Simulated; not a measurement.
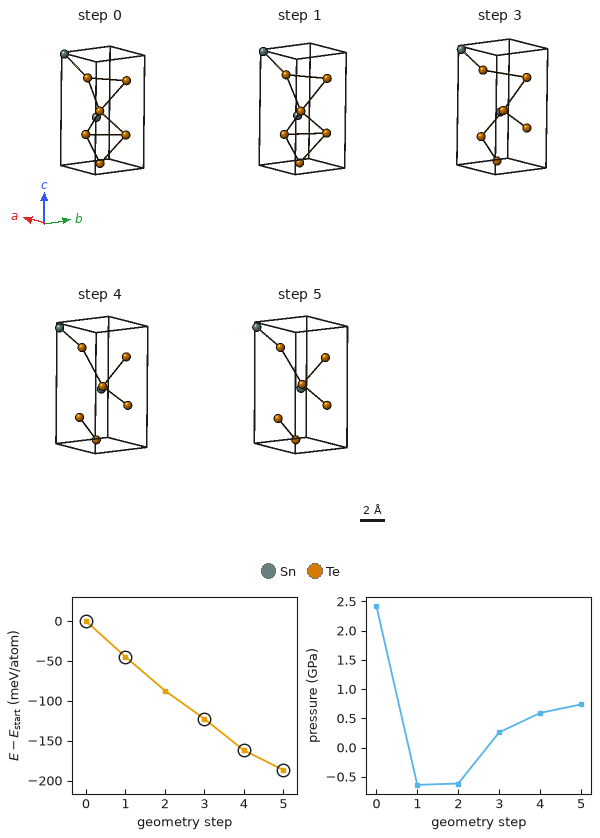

Frames of a relaxation of solid SnTe3 (built on the Cu3Au (L1_2)_221 type) (coarse preliminary run), marked on the history of the run. A ball-and-stick model of the cell of the calculation, seen from a free direction.

Method: DFT PBE, scalar-relativistic, plane waves, PAW. Set-up: plane-wave cutoff 420 eV; k-point mesh 6 × 6 × 4; occupations gaussian; smearing width 0.1 eV; no spin polarisation; cell and atoms relaxed; force threshold 0.015 eV/Å; at most 120 steps.

**What happens along the run?**

The run was cut off at its time limit before the relaxation converged, so the last structure is only a point on the way. A Te atom moves most relative to the cell: 0.74 Å along [1 −1 −2]. Largest moves by element: Te 0.74 Å, Sn 0.66 Å. The drawn cell changes as follows: a 4.921 → 5.280 Å (+7.3 %), b 4.866 → 4.962 Å (+2.0 %), c 9.615 → 10.306 Å (+7.2 %), α 89.8° → 89.4°, β 91.0° → 89.2°, γ 91.9° → 100.7°; the volume changes by +15.3 %. Near-neighbour distances that change, for instance: Te–Te 3.410 → 4.394 Å, Sn–Te 3.600 → 4.541 Å, Sn–Te 3.553 → 4.402 Å, Te–Te 3.237 → 4.076 Å. Among the angles between lasting bonds that change: Te–Te–Te 99.6° → 125.4°, Sn–Te–Te 68.3° → 89.4°, Sn–Te–Te 68.8° → 88.2°. The space group stays P1 (No. 1). After 5 geometry steps the energy has fallen by 187 meV per atom. Largest force component: 0.56 eV/Å at the start, 0.36 eV/Å at the end. Pressure: 2.42 GPa at the start and 0.74 GPa at the end. From step 0 to 1: a Te atom moves most (0.18 Å), volume +6.8 %, energy −44.8 meV per atom. From step 1 to 3: a Te atom moves most (0.35 Å), volume +5.1 %, energy −77.7 meV per atom. From step 3 to 4: a Te atom moves most (0.21 Å), volume +1.5 %, energy −39.5 meV per atom. From step 4 to 5: a Te atom moves most (0.20 Å), volume +1.2 %, energy −24.7 meV per atom.

Cost: the PBE cell relaxation behind this (8 atoms in its input) was stopped at its time limit after 12 min of wall time on one thread of Intel Xeon Platinum 8488C (Sapphire Rapids), with a peak memory of 1.1 GiB. The command was `dft run input.yaml --threads 1 --pin off --max-ram 2560MiB --backend cpu --events-out ev --progress --plain --runs-dir out`. The host was shared, and the program was a development build.
